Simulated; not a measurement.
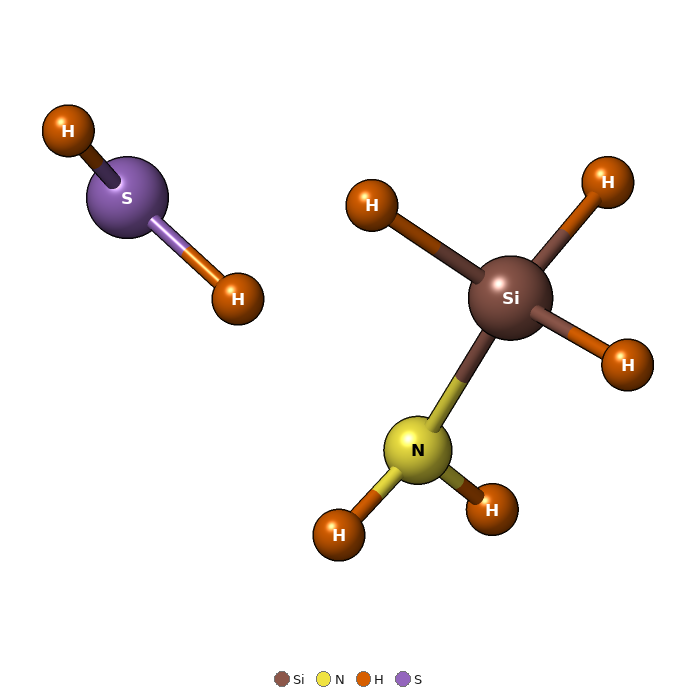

Harmonic vibrations computed with RKS PBE0-D4/def2-TZVP at a stationary point of the same level.

Question: Is this a minimum or a saddle point?

Answer: A minimum: no imaginary frequency, and the lowest mode lies at 32 cm⁻¹.

Question: How many vibrational modes are there, and where do they lie?

Answer: 24 modes: 32, 45, 72, 118, 186, 281, 408, 535, 632, 708, 832, 925, 929, 970, 977, 1232, 1587, 2191, 2233, 2246, 2577, 2731, 3580, 3668 cm⁻¹.

Time and hardware: the PBE0-D4/def2-TZVP vibrational analysis behind this (10 atoms in its input) needed 58 s of wall time on 4 threads of Arm Neoverse V1. The host was shared, so the time is rough. The program was a development build.
